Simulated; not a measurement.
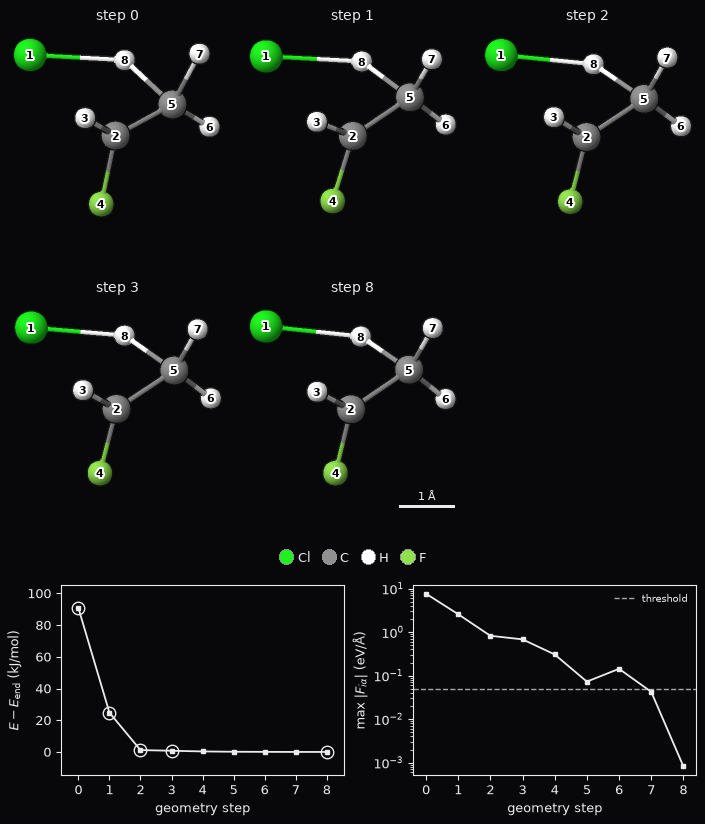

Frames of a saddle-point search of C2H4ClF, marked on the history of the run. A ball-and-stick model, seen at a tilt.

Level of theory: RKS PBE0-D4/def2-SVP.

Input
```yaml
crystal:
  periodic: [false, false, false]
  atoms:
    - {symbol: Cl, position_ang: [-0.020325, -1.974926, 1.172269]}
    - {symbol: C, position_ang: [-0.136344, -0.184821, -0.724245]}
    - {symbol: H, position_ang: [0.638844, -0.745253, -1.296395]}
    - {symbol: F, position_ang: [-1.432651, -0.305178, -1.157946]}
    - {symbol: C, position_ang: [0.043953, 0.762972, 0.164173]}
    - {symbol: H, position_ang: [-0.624111, 1.466883, 0.482800]}
    - {symbol: H, position_ang: [1.242809, 1.164939, 0.244310]}
    - {symbol: H, position_ang: [0.227224, -0.228297, 1.055057]}
basis:
  gaussian: {orbitals: def2-SVP}
hamiltonian: {xc: pbe0, dispersion: d4}
saddle:
  f_tol: 0.05
  max_steps: 40
  mode_guess:
    - [0.0652, 0.2397, 0.3525]
    - [0.0568, 0.3886, -0.2178]
    - [-0.0062, 0.0497, 0.0441]
    - [-0.0277, -0.0540, 0.0647]
    - [-0.0080, 0.1132, -0.2649]
    - [-0.0123, -0.0014, 0.0542]
    - [0.0332, -0.0441, 0.0876]
    - [-0.1010, -0.6917, -0.1205]
```

Run as
```bash
dft run in.yaml --threads 2 --pin off --events-out ev --progress --plain --max-ram 4352MiB
```

> Describe the path.

The energy falls by 90.7 kJ/mol in 8 geometry steps. Largest force component: 7.7 eV/Å at the start, 0.00082 eV/Å at the end. C5 moves most after the best rigid fit: 0.13 Å. Largest moves by element: C 0.13 Å, H 0.09 Å, Cl 0.07 Å, F 0.07 Å. Near-neighbour distances that change, for instance: C5–H7 1.267 → 1.094 Å, C2–C5 1.312 → 1.398 Å, C2–F4 1.372 → 1.288 Å, C5–H8 1.345 → 1.267 Å. Among the angles between lasting bonds that change: C2–C5–H6 128.3° → 116.6°, H7–C5–H8 93.6° → 105.0°, F4–C2–C5 114.0° → 120.7°. From step 0 to 1: C5 moves most (0.14 Å), energy −66.0 kJ/mol. From step 1 to 2: H8 moves most (0.10 Å), energy −23.6 kJ/mol. From step 2 to 3: H3 moves most (0.03 Å), energy −0.42 kJ/mol. From step 3 to 8: H atoms move most (0.03 Å), energy −0.75 kJ/mol.

Cost: the run behind this (8 atoms in its input) needed 2 min on 2 threads of Arm Neoverse N1. The host was shared with other jobs. The program was a development build.
